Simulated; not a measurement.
**Li3O: one candidate structure**

Aim: relax Li3O from this start, random cell with space group Fdd2 (No. 43), and see where it ends.

Computed with an electronic-structure code (DFT PBE, scalar-relativistic, plane waves, PAW, unless a step's input says otherwise).

## 1. The starting structure

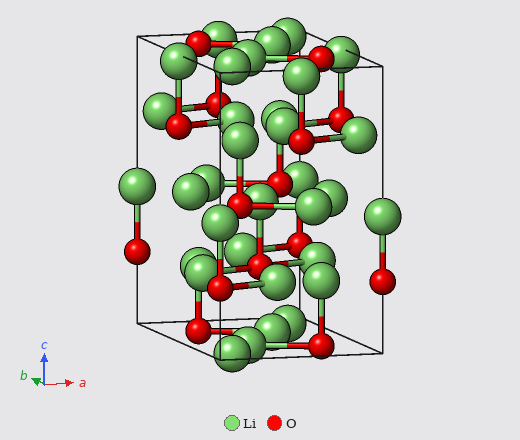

Start, viewed slightly off an axis; lithium green, oxygen red. Atoms on the faces are drawn again on the opposite ones. The cell drawn here is the conventional one.

Structure file:

```xyz
8
Lattice="0.0000 4.2230 4.2620 2.4965 0.0000 4.2620 2.4965 4.2230 0.0000" Properties=species:S:1:pos:R:3 pbc="T T T"
Li    1.7407    1.2785    4.2620
Li    0.7558    2.9445    4.2620
Li    2.9890    5.0560    2.1310
Li    2.0041    3.3900    2.1310
Li    2.4965    4.2230    4.4550
Li    3.7448    6.3345    6.5860
O     1.2483    2.1115    0.0000
O     2.4965    4.2230    6.3931
```

## 2. Coarse relaxation

File input.yaml:

```yaml
crystal:
  lattice:
    - [0.0, 4.2229805104, 4.2620401162]
    - [2.4965365308, 0.0, 4.2620401162]
    - [2.4965365308, 4.2229805104, 0.0]
  atoms:
    - { symbol: Li, position: [0.3027442709, 0.6972557291, 0.0] }
    - { symbol: Li, position: [0.6972557291, 0.3027442709, 0.0] }
    - { symbol: Li, position: [0.25, 0.25, 0.9472557291] }
    - { symbol: Li, position: [0.25, 0.25, 0.5527442709] }
    - { symbol: Li, position: [0.5226320085, 0.5226320085, 0.4773679915] }
    - { symbol: Li, position: [0.7726320085, 0.7726320085, 0.7273679915] }
    - { symbol: O, position: [0.0, 0.0, 0.5] }
    - { symbol: O, position: [0.75, 0.75, 0.25] }
basis:
  ecutwfc: 420
kpoints:
  mp_grid: { grid: [4, 4, 4] }
hamiltonian:
  xc: pbe
scf:
  occupations: { method: gaussian, width: 0.1 }
  lower_state_search: "off"
output:
  forces: true
  stress: true
  eigenvalues: true
relax:
  adjacent_minimum: "off"
  f_tol: 0.04
  max_steps: 70
  cell: { stress_tol: 0.4 }
```

On the command line:

```console
$ dft run input.yaml --threads 1 --pin off --max-ram 2560MiB --backend cpu --events-out ev --progress --plain --runs-dir out
```

What it wrote:

```text
Warning: RAYON_NUM_THREADS=1 ignored (pool sized by the plan → 1); use --threads N
Engine: dft, x86_64-unknown-linux-gnu
Pseudopotentials: kind: paw
Pseudopotential: Li, paw, valence charge 3, recommended cutoff 420 eV (normal), Li.paw
Pseudopotential: O, paw, valence charge 6, recommended cutoff 420 eV (normal), O.paw
Functional definition: PBE
  parameter kappa = 0.804
  parameter beta = 0.06672455060314922
  exchange = pbe_x(kappa = kappa, mu = beta*pi^2/3)
  correlation = pbe_c(beta = beta)
Crystal: 8 atoms, lattice volume = 89.868 Å³
Basis set: ecut = 420 eV, 1741 PW (Γ), exchange–correlation on 90×72×72 points (8 copies of the dense FFT grid, shifted against one another)
Bands: 23, of which v1, the nominal top of the filled ones, is band 15 counted from 1 (14 counted from 0)
Symmetry: 4 space group operations
Space group: Fdd2 (ITA 43), of the structure as read, at distance tolerance 4.5e-5 Å
k-points: 18 of 64 (time reversal used)
Non-local potential: Li, projectors of the file, l = 0: 3, l = 1: 2, l = 2: 1
Non-local potential: O, projectors of the file, l = 0: 2, l = 1: 2, l = 2: 1
PAW form: soft (Blöchl's): semilocal exchange-correlation on the pseudo side does not see the compensation charge
PAW one-centre angular grid: Li, 110 points (default); XC on 64 Gauss nodes
PAW one-centre angular grid: O, 110 points (default); XC on 64 Gauss nodes
Initial density: superposition of atomic densities (neutral atoms: chi_scale 0, normalization atom), corrected by the library's trained network
Initial wavefunctions: pseudopotential atomic-orbital guess
Functional: x = pbe(κ = 0.804, μ = 0.2195149727645171), c = pbe(β = 0.06672455060314922)
SCF iter   1: F=—  HF=-2360.648275 eV  |F-HF|=—  |Δ(HF+E_count)|=         —  Δρ=5.65e-3  dr2=4.29e-2  ethr=1.77e-3  ⟨swp⟩=5.7  Hψ=2022  notcnv=0  defer=3
preconditioner: auto → Kerker (q_TF=auto, 2.272 Å⁻¹)  [metal: Δε(μ)=0.021 eV  Ē_g=6.767 eV  σ=0.100 eV  W_gap=0.12  n_scr=16 (ndim 8)  ℏωp=14.7 eV  f_vac=0.000  D(μ)=3.69/eV (n_scr^D=34)]
SCF iter   2: F=—  HF=-2360.642704 eV  |F-HF|=—  |Δ(HF+E_count)|=   5.57e-3  Δρ=2.86e-3  dr2=1.36e-2  ethr=1.43e-4  ⟨swp⟩=1.0  Hψ=558  notcnv=0  defer=4
SCF iter   3: F=—  HF=-2360.640974 eV  |F-HF|=—  |Δ(HF+E_count)|=   1.73e-3  Δρ=6.50e-4  dr2=8.50e-4  ethr=4.53e-5  ⟨swp⟩=1.0  Hψ=365  notcnv=0  defer=4
SCF iter   4: F=—  HF=-2360.640865 eV  |F-HF|=—  |Δ(HF+E_count)|=   1.09e-4  Δρ=1.45e-4  dr2=2.53e-5  ethr=2.83e-6  ⟨swp⟩=2.0  Hψ=392  notcnv=0  defer=4
SCF iter   5: F=—  HF=-2360.640862 eV  |F-HF|=—  |Δ(HF+E_count)|=   2.63e-6  Δρ=4.28e-5  dr2=2.17e-6  ethr=8.44e-8  ⟨swp⟩=2.5  Hψ=488  notcnv=0  defer=4
SCF iter   6: F=—  HF=-2360.640862 eV  |F-HF|=—  |Δ(HF+E_count)|=   4.58e-7  Δρ=1.03e-5  dr2=1.43e-7  ethr=7.24e-9  ⟨swp⟩=2.1  Hψ=491  notcnv=0  defer=4
SCF iter   7: F=-2360.640862 eV  HF=-2360.640862 eV  |F-HF|=2.30e-9  |Δ(HF+E_count)|=   7.43e-9  Δρ=2.42e-6  dr2=8.95e-9  ethr=3.33e-10  ⟨swp⟩=6.9  Hψ=1615  notcnv=0
SCF 1 converged in 7 iterations: F = -2360.640862 eV  dr2 = 8.95e-9
relax step   1: F+E_penalty+E_count = -2360.64086246 eV  Δ(F+E_penalty+E_count) = +0.000e0 eV  max|allowed force component| = 2.872e0 eV/Å  Δτ_max = 0.0000 Å  P = +3.245 GPa  Ω = 89.868 Å³  (7 SCF iters, dr2 threshold 1.00e-7 eV, accepted)
[... from here on, the SCF cycles and remarks between the steps are left out ...]
relax step   2: F+E_penalty+E_count = -2363.22380909 eV  Δ(F+E_penalty+E_count) = -2.583e0 eV  max|allowed force component| = 2.406e0 eV/Å  Δτ_max = 0.1948 Å  P = +1.720 GPa  Ω = 89.792 Å³  energy of the carried Pulay correction = +1.284e-4 eV  (7 SCF iters, dr2 threshold 8.00e-7 eV, accepted)
relax step   3: F+E_penalty+E_count = -2365.08258924 eV  Δ(F+E_penalty+E_count) = -1.859e0 eV  max|allowed force component| = 1.533e0 eV/Å  Δτ_max = 0.1959 Å  P = +1.838 GPa  Ω = 89.394 Å³  energy of the carried Pulay correction = +8.023e-4 eV  (7 SCF iters, dr2 threshold 8.00e-7 eV, accepted)
relax step   4: F+E_penalty+E_count = -2366.28988911 eV  Δ(F+E_penalty+E_count) = -1.207e0 eV  max|allowed force component| = 5.028e-1 eV/Å  Δτ_max = 0.1949 Å  P = +2.795 GPa  Ω = 90.091 Å³  energy of the carried Pulay correction = -3.768e-4 eV  (7 SCF iters, dr2 threshold 8.00e-7 eV, accepted)
relax step   5: F+E_penalty+E_count = -2366.69926610 eV  Δ(F+E_penalty+E_count) = -4.094e-1 eV  max|allowed force component| = 1.726e-1 eV/Å  Δτ_max = 0.0821 Å  P = +1.867 GPa  Ω = 92.828 Å³  energy of the carried Pulay correction = -4.915e-3 eV  (7 SCF iters, dr2 threshold 8.00e-7 eV, accepted)
relax step   6: F+E_penalty+E_count = -2366.90439530 eV  Δ(F+E_penalty+E_count) = -2.051e-1 eV  max|allowed force component| = 1.226e-1 eV/Å  Δτ_max = 0.0419 Å  P = +0.915 GPa  Ω = 94.635 Å³  energy of the carried Pulay correction = -7.837e-3 eV  (6 SCF iters, dr2 threshold 8.00e-7 eV, accepted)
relax step   7: F+E_penalty+E_count = -2367.01413558 eV  Δ(F+E_penalty+E_count) = -1.097e-1 eV  max|allowed force component| = 4.857e-2 eV/Å  Δτ_max = 0.0489 Å  P = +0.211 GPa  Ω = 96.114 Å³  energy of the carried Pulay correction = -1.019e-2 eV  (6 SCF iters, dr2 threshold 8.00e-7 eV, accepted)
relax step   8: F+E_penalty+E_count = -2367.03251263 eV  Δ(F+E_penalty+E_count) = -1.838e-2 eV  max|allowed force component| = 4.320e-3 eV/Å  Δτ_max = 0.0314 Å  P = -0.063 GPa  Ω = 96.795 Å³  energy of the carried Pulay correction = -1.126e-2 eV  (6 SCF iters, dr2 threshold 8.00e-7 eV, accepted)
relax step   9: F+E_penalty+E_count = -2367.19202771 eV  Δ(F+E_penalty+E_count) = -1.595e-1 eV  max|allowed force component| = 3.309e-3 eV/Å  Δτ_max = 0.0000 Å  P = +1.575 GPa  Ω = 96.795 Å³  stress off target by 4.10e0 GPa  SCF on the basis re-selected at this cell (its energy is not comparable with the rows above)  (6 SCF iters)
relax step  10: F+E_penalty+E_count = -2367.26651484 eV  Δ(F+E_penalty+E_count) = -7.449e-2 eV  max|allowed force component| = 1.161e-2 eV/Å  Δτ_max = 0.0365 Å  P = +1.078 GPa  Ω = 99.272 Å³  energy of the carried Pulay correction = -4.339e-3 eV  (6 SCF iters, dr2 threshold 8.00e-7 eV, accepted)
relax step  11: F+E_penalty+E_count = -2367.30425178 eV  Δ(F+E_penalty+E_count) = -3.774e-2 eV  max|allowed force component| = 3.917e-2 eV/Å  Δτ_max = 0.0343 Å  P = +0.316 GPa  Ω = 102.662 Å³  energy of the carried Pulay correction = -1.179e-2 eV  (6 SCF iters, dr2 threshold 8.00e-7 eV, accepted)
relax step  12: F+E_penalty+E_count = -2367.32327056 eV  Δ(F+E_penalty+E_count) = -1.902e-2 eV  max|allowed force component| = 6.106e-2 eV/Å  Δτ_max = 0.0743 Å  P = +0.407 GPa  Ω = 104.861 Å³  energy of the carried Pulay correction = -1.774e-2 eV  (7 SCF iters, dr2 threshold 8.00e-7 eV, accepted)
relax step  13: F+E_penalty+E_count = -2367.31949130 eV  Δ(F+E_penalty+E_count) = +3.779e-3 eV  max|allowed force component| = 9.496e-2 eV/Å  Δτ_max = 0.0527 Å  P = -0.414 GPa  Ω = 106.818 Å³  energy of the carried Pulay correction = -2.387e-2 eV  (6 SCF iters, dr2 threshold 8.00e-7 eV, accepted)
relax step  14: F+E_penalty+E_count = -2367.32540332 eV  Δ(F+E_penalty+E_count) = -5.912e-3 eV  max|allowed force component| = 3.542e-3 eV/Å  Δτ_max = 0.0163 Å  P = +0.007 GPa  Ω = 106.288 Å³  energy of the carried Pulay correction = -2.212e-2 eV  (6 SCF iters, dr2 threshold 8.00e-7 eV, accepted)
relax step  15: F+E_penalty+E_count = -2367.40843679 eV  Δ(F+E_penalty+E_count) = -8.303e-2 eV  max|allowed force component| = 2.317e-3 eV/Å  Δτ_max = 0.0000 Å  P = +0.644 GPa  Ω = 106.288 Å³  stress off target by 1.74e0 GPa  SCF on the basis re-selected at this cell (its energy is not comparable with the rows above)  (6 SCF iters)
relax step  16: F+E_penalty+E_count = -2367.44968905 eV  Δ(F+E_penalty+E_count) = -4.125e-2 eV  max|allowed force component| = 2.448e-2 eV/Å  Δτ_max = 0.0479 Å  P = +0.591 GPa  Ω = 108.196 Å³  energy of the carried Pulay correction = -2.906e-3 eV  (6 SCF iters, dr2 threshold 8.00e-7 eV, accepted)
relax step  17: F+E_penalty+E_count = -2367.48465684 eV  Δ(F+E_penalty+E_count) = -3.497e-2 eV  max|allowed force component| = 5.625e-2 eV/Å  Δτ_max = 0.0511 Å  P = +0.375 GPa  Ω = 110.884 Å³  energy of the carried Pulay correction = -7.747e-3 eV  (6 SCF iters, dr2 threshold 8.00e-7 eV, accepted)
relax step  18: F+E_penalty+E_count = -2367.51599845 eV  Δ(F+E_penalty+E_count) = -3.134e-2 eV  max|allowed force component| = 5.328e-2 eV/Å  Δτ_max = 0.0541 Å  P = +0.265 GPa  Ω = 112.280 Å³  energy of the carried Pulay correction = -1.066e-2 eV  (6 SCF iters, dr2 threshold 8.00e-7 eV, accepted)
relax step  19: F+E_penalty+E_count = -2367.53630057 eV  Δ(F+E_penalty+E_count) = -2.030e-2 eV  max|allowed force component| = 4.977e-2 eV/Å  Δτ_max = 0.0678 Å  P = +0.088 GPa  Ω = 113.557 Å³  energy of the carried Pulay correction = -1.361e-2 eV  (7 SCF iters, dr2 threshold 8.00e-7 eV, accepted)
relax step  20: F+E_penalty+E_count = -2367.54026042 eV  Δ(F+E_penalty+E_count) = -3.960e-3 eV  max|allowed force component| = 8.076e-3 eV/Å  Δτ_max = 0.0466 Å  P = +0.021 GPa  Ω = 114.085 Å³  energy of the carried Pulay correction = -1.489e-2 eV  (7 SCF iters, dr2 threshold 1.55e-7 eV, accepted)
relax step  21: F+E_penalty+E_count = -2367.63059511 eV  Δ(F+E_penalty+E_count) = -9.033e-2 eV  max|allowed force component| = 7.287e-3 eV/Å  Δτ_max = 0.0000 Å  P = +0.747 GPa  Ω = 114.085 Å³  stress off target by 1.94e0 GPa  SCF on the basis re-selected at this cell (its energy is not comparable with the rows above)  (6 SCF iters)
relax step  22: F+E_penalty+E_count = -2367.66817759 eV  Δ(F+E_penalty+E_count) = -3.758e-2 eV  max|allowed force component| = 1.487e-2 eV/Å  Δτ_max = 0.0447 Å  P = +0.631 GPa  Ω = 115.550 Å³  energy of the carried Pulay correction = -1.891e-3 eV  (6 SCF iters, dr2 threshold 8.00e-7 eV, accepted)
relax step  23: F+E_penalty+E_count = -2367.68766480 eV  Δ(F+E_penalty+E_count) = -1.949e-2 eV  max|allowed force component| = 1.562e-2 eV/Å  Δτ_max = 0.0490 Å  P = +0.092 GPa  Ω = 118.253 Å³  energy of the carried Pulay correction = -5.366e-3 eV  (6 SCF iters, dr2 threshold 8.00e-7 eV, accepted)
relax step  24: F+E_penalty+E_count = -2367.69079236 eV  Δ(F+E_penalty+E_count) = -3.128e-3 eV  max|allowed force component| = 9.725e-3 eV/Å  Δτ_max = 0.0545 Å  P = +0.050 GPa  Ω = 119.363 Å³  energy of the carried Pulay correction = -6.755e-3 eV  (6 SCF iters, dr2 threshold 4.13e-7 eV, accepted)
relax step  25: F+E_penalty+E_count = -2367.71049472 eV  Δ(F+E_penalty+E_count) = -1.970e-2 eV  max|allowed force component| = 1.060e-2 eV/Å  Δτ_max = 0.0000 Å  P = +0.284 GPa  Ω = 119.363 Å³  stress off target by 5.58e-1 GPa  SCF on the basis re-selected at this cell (its energy is not comparable with the rows above)  (6 SCF iters)
relax step  26: F+E_penalty+E_count = -2367.71268706 eV  Δ(F+E_penalty+E_count) = -2.192e-3 eV  max|allowed force component| = 5.549e-3 eV/Å  Δτ_max = 0.0295 Å  P = +0.042 GPa  Ω = 120.975 Å³  energy of the carried Pulay correction = -2.142e-3 eV  (6 SCF iters, dr2 threshold 7.77e-7 eV, accepted)
relax step  27: F+E_penalty+E_count = -2367.71522332 eV  Δ(F+E_penalty+E_count) = -2.536e-3 eV  max|allowed force component| = 5.475e-3 eV/Å  Δτ_max = 0.0000 Å  P = +0.051 GPa  Ω = 120.975 Å³  stress off target by 1.26e-1 GPa  SCF on the basis re-selected at this cell (its energy is not comparable with the rows above)  (6 SCF iters)
basis re-selected at this cell: Δ(F+E_penalty+E_count) = -2.536e-3 eV, ΔP = +0.009 GPa vs the last step (what re-selecting the basis moved, of the pressure what is left beyond the Pulay correction that the steps carried, after the strain that the cell walked since its last selection, with what the two solves' SCF thresholds leave and, on support functions, any second-order correction that the steps lacked; it is no measure of the basis error at this ecutwfc). The dense FFT grid was sized anew with the basis: this SCF ran on 36×40×45 points, the steps before it on 36×36×45, so part of this shift can come from that change (see relax.cell in the input reference). This SCF's stress stands 1.26e-1 GPa from its target on what of the cell is left free (relax.cell.stress_tol is 4.00e-1 GPa) and its largest allowed force component is 5.48e-3 eV/Å (relax.f_tol is 4.00e-2 eV/Å): within both
SCF converged after 6 iterations
Free energy (F): -2367.715223 eV
Harris-Foulkes:  -2367.715223 eV  (|F-HF|=9.09e-13)
Internal energy: -2367.711208 eV  (E = F + TS)
E sigma→0 (E₀):  -2367.713216 eV
Entropy (-TS):   -0.004015 eV (-0.502 meV/atom)
Fermi energy:    2.146688 eV
--- Per-component energies (eV) ---
  E_band       = -602.595828
  E_kinetic    = 484.831040
  E_local      = -2072.032187  (includes V_loc(G=0)·N_el)
  E_nonlocal   = -102.458001
  E_hartree    = 753.523555
  E_xc         = -213.065395
  E_vxc        = -272.637703  (∫ρ·V_xc dr)
  E_paw        = -442.316745  (= ΣΔE_a)
  E_vpaw       = -147.350944  (= ΣTr[D̂ρ^β])
  E_aug_tail   = 0.004857  (compensation charges beyond the density's cutoff)
  E_ewald      = -776.198332
  E_smearing   = -0.004015  (= −TS)
  E_closure    = -0.000000  (closes the sum)
  Σ components = -2367.715223   (vs F -2367.715223, Δ=0.00e0)
--- Forces (eV/Å), atoms counted from 1 ---
  atom   1  Li    -0.00008978    -0.00547517     0.00005597
  atom   2  Li     0.00008978     0.00547517     0.00005597
  atom   3  Li    -0.00008978     0.00547517     0.00005597
  atom   4  Li     0.00008978    -0.00547517     0.00005597
  atom   5  Li     0.00000000     0.00000000     0.00350785
  atom   6  Li    -0.00000000    -0.00000000     0.00350785
  atom   7  O      0.00000000     0.00000000    -0.00361891
  atom   8  O      0.00000000    -0.00000000    -0.00361891
  max |Σ_I F_I| component: 1.77e-6 eV/Å
--- Stress (GPa, compression-positive) ---
        0.125968      -0.000000      -0.000000
       -0.000000       0.023155       0.000000
       -0.000000       0.000000       0.004728
  P = ⅓ Tr σ = 0.0513 GPa (0.513 kbar)
--- Band table (eV; the first three rows and the last of 18) ---
  k-point 0: bands = ["-44.3484", "-44.3453", "-43.5101", "-43.4612", "-43.4594", "-43.4564", "-15.5452", "-15.4667", "-1.6452", "-1.5846", "-1.5482", "-1.4314", "-1.2845", "-1.2389", "0.1710", "4.7846", "4.7964", "4.8390", "5.5538", "5.8998", "6.0586", "7.2790", "8.1870"]
  k-point 1: bands = ["-44.3480", "-44.3456", "-43.5057", "-43.4685", "-43.4591", "-43.4539", "-15.5363", "-15.4741", "-1.8438", "-1.6955", "-1.5960", "-1.4569", "-1.2718", "-1.1358", "0.7755", "3.5033", "3.8988", "5.5507", "5.7300", "6.6359", "7.3085", "7.5164", "8.2489"]
  k-point 2: bands = ["-44.3476", "-44.3461", "-43.4996", "-43.4758", "-43.4591", "-43.4528", "-15.5243", "-15.4847", "-2.0560", "-1.7508", "-1.6152", "-1.4808", "-1.2610", "-1.0077", "1.6931", "2.3016", "3.5977", "5.4753", "6.2211", "6.9569", "7.3912", "8.4768", "9.1831"]
  k-point 17: bands = ["-44.3468", "-44.3468", "-43.4848", "-43.4848", "-43.4589", "-43.4589", "-15.5030", "-15.5030", "-2.0159", "-2.0159", "-1.7210", "-1.7210", "-1.0274", "-1.0274", "2.6090", "2.6090", "3.8173", "3.8173", "6.8300", "6.8300", "8.4318", "8.4318", "8.4508"]
--- Relaxed structure (22 steps of the walk, 22 accepted, 5 SCFs on fresh bases) ---
  F+E_penalty+E_count = -2367.71522332 eV   max|allowed force component| = 5.475e-3 eV/Å   (the final SCF, on the basis selected at the relaxed cell)
  cell:  # Å, volume = 120.9753 Å³
    - [0.0, 4.31710302316863, 3.198363314848584]
    - [4.380730830577533, 0.0, 3.198363314848584]
    - [4.380730830577533, 4.31710302316863, 0.0]
  atoms:
    - { symbol: Li, position: [0.029785920814798805, 0.9641691552965461, 0.2064780721017887] }
    - { symbol: Li, position: [0.9641691552965459, 0.029785920814798972, -0.20043314821313357] }
    - { symbol: Li, position: [0.04352192789821177, 0.45043314821313296, 1.2202140791852012] }
    - { symbol: Li, position: [0.4504331482131337, 0.04352192789821108, 0.2858308447034541] }
    - { symbol: Li, position: [0.497171764470003, 0.4971717644700029, 0.5028282355299971] }
    - { symbol: Li, position: [0.7471717644700032, 0.7471717644700028, 0.752828235529997] }
    - { symbol: O, position: [0.031505167918652224, 0.03150516791865217, 0.4684948320813478] }
    - { symbol: O, position: [0.7815051679186522, 0.781505167918652, 0.2184948320813479] }
```

Run time: 83 s. Hardware: 1 thread of Intel Xeon 6975P-C (Granite Rapids), shared host; peak memory 0.38 GiB.

The steps of the relaxation:

| step | energy from step 1 (eV/cell) | largest force component (eV/Å) | pressure (GPa) | volume (Å³) |
| --- | --- | --- | --- | --- |
| 1 | 0.0000 | 2.8725 | 3.25 | 89.87 |
| 2 | -2.5829 | 2.4063 | 1.72 | 89.79 |
| 3 | -4.4417 | 1.5335 | 1.84 | 89.39 |
| 4 | -5.6490 | 0.5028 | 2.79 | 90.09 |
| 5 | -6.0584 | 0.1726 | 1.87 | 92.83 |
| 6 | -6.2635 | 0.1226 | 0.91 | 94.63 |
| 7 | -6.3733 | 0.0486 | 0.21 | 96.11 |
| 8 | -6.3917 | 0.0043 | -0.06 | 96.79 |
| 9 | -6.5512 | 0.0033 | 1.57 | 96.79 |
| 10 | -6.6257 | 0.0116 | 1.08 | 99.27 |
| 11 | -6.6634 | 0.0392 | 0.32 | 102.66 |
| 12 | -6.6824 | 0.0611 | 0.41 | 104.86 |
| 13 | -6.6786 | 0.0950 | -0.41 | 106.82 |
| 14 | -6.6845 | 0.0035 | 0.01 | 106.29 |
| 15 | -6.7676 | 0.0023 | 0.64 | 106.29 |
| 16 | -6.8088 | 0.0245 | 0.59 | 108.20 |
| 17 | -6.8438 | 0.0562 | 0.37 | 110.88 |
| 18 | -6.8751 | 0.0533 | 0.27 | 112.28 |
| 19 | -6.8954 | 0.0498 | 0.09 | 113.56 |
| 20 | -6.8994 | 0.0081 | 0.02 | 114.08 |
| 21 | -6.9897 | 0.0073 | 0.75 | 114.08 |
| 22 | -7.0273 | 0.0149 | 0.63 | 115.55 |
| 23 | -7.0468 | 0.0156 | 0.09 | 118.25 |
| 24 | -7.0499 | 0.0097 | 0.05 | 119.36 |
| 25 | -7.0696 | 0.0106 | 0.28 | 119.36 |
| 26 | -7.0718 | 0.0055 | 0.04 | 120.98 |
| 27 | -7.0744 | 0.0055 | 0.05 | 120.98 |

Step 1 is the start. Steps 9, 15, 21, 25, 27 each repeat the geometry before them on a plane-wave basis chosen anew, so the energy can jump there without any move. The walk judges its steps with a correction for the finite basis (Pulay term) that this column leaves out, so accepted steps can climb here and lower ones be refused.

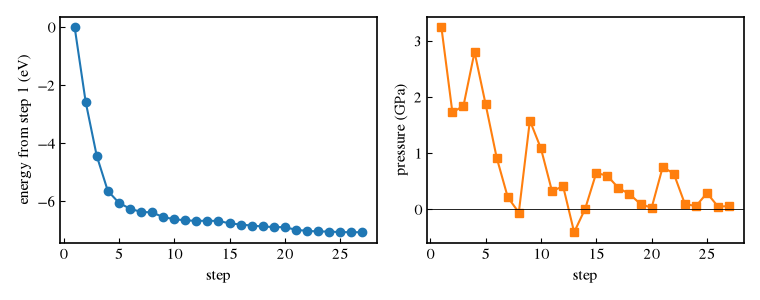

Energy and pressure along the relaxation.

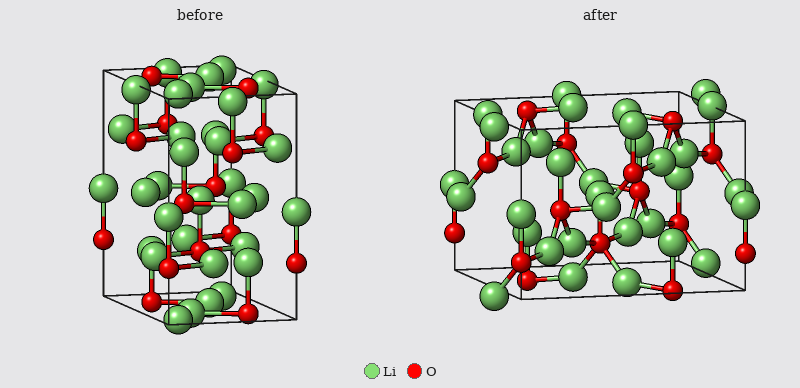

The structure before (left) and after (right) the relaxation, drawn at the same scale.

Lengths and angles in the start's conventional setting:

|  | before | after | change |
| --- | --- | --- | --- |
| a (Å) | 4.993 | 8.761 | +75.5 % |
| b (Å) | 8.446 | 8.634 | +2.2 % |
| c (Å) | 8.524 | 6.397 | -25.0 % |
| volume (Å³/atom) | 11.23 | 15.12 | +34.6 % |
| shortest distance (Å) | 1.935 | 1.819 | -6.0 % |
| space group (0.01 Å) | Fdd2 | Fdd2 | same |

The run keeps the 4 symmetry operations of the start, so it could not have lowered the symmetry.

(Part 1 of 2 ends here.)
